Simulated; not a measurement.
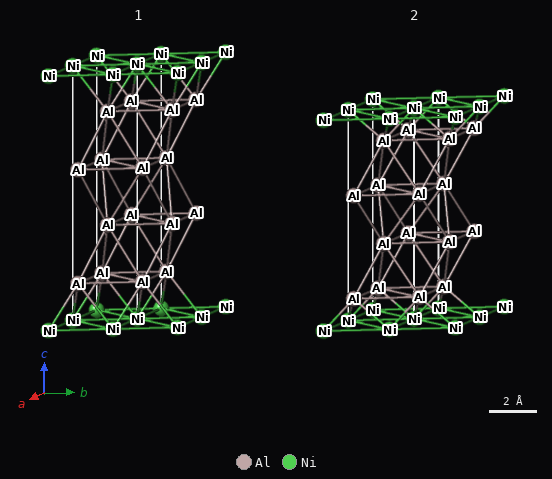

Two geometries of a crystal of Al$_{4}$Ni (a generated structure, set up in P-3m1) (coarse preliminary run), drawn at one scale. One is the start of a relaxation, the other its converged end. Style: ball-and-stick. Shown: the cell of the calculation, repeated 2 × 2 × 1 with one cell outlined, slightly off an axis.

These are results of DFT PBE, scalar-relativistic, plane waves, PAW, not measurements. Set-up: plane-wave cutoff 420 eV; k-point mesh 6 × 6 × 2; occupations gaussian; smearing width 0.1 eV; collinear spin; cell and atoms relaxed; force threshold 0.04 eV/Å; at most 70 steps.

### Which geometry has the lower energy?

Structure 1 is the relaxed one. The energy falls by 3.922 eV per cell of the calculation in 9 accepted moves (13 points after the start). Largest force component: 6.5 eV/Å at the start, 0.014 eV/Å at the end. The pressure goes from 44.55 to −0.10 GPa. The line search rejected the trial steps at points 6, 8 of the run, counted from 0. The SCF was repeated twice at an unchanged geometry on a basis and grid sized afresh for the cell, which shifted the energy by 50.5 meV per cell of the calculation at most. The largest moves relative to the cell, 0.40 Å, are those of Al atoms. Ni stays in place. The drawn cell changes as follows: a = b 2.857 → 2.802 Å (−1.9 %), c 9.187 → 11.097 Å (+20.8 %); the volume changes by +16.2 %. Among the contacts that change: Al–Ni 2.059 → 2.485 Å, Al–Al 2.801 → 3.047 Å, Al–Al 2.773 → 2.870 Å, Ni–Ni 2.857 → 2.802 Å. The space group stays P-3m1 (No. 164). The program noted that the starting moments weren't kept.

Time and hardware: the PBE cell relaxation behind this (5 atoms in its input) took 2.1 min of wall time on one thread of Arm Neoverse N1, with a peak memory of 0.34 GiB. The command was `dft run input.yaml --threads 1 --pin off --max-ram 2560MiB --backend cpu --events-out ev --progress --plain --runs-dir out`. The host was shared, so the time is rough. The program was a development build.
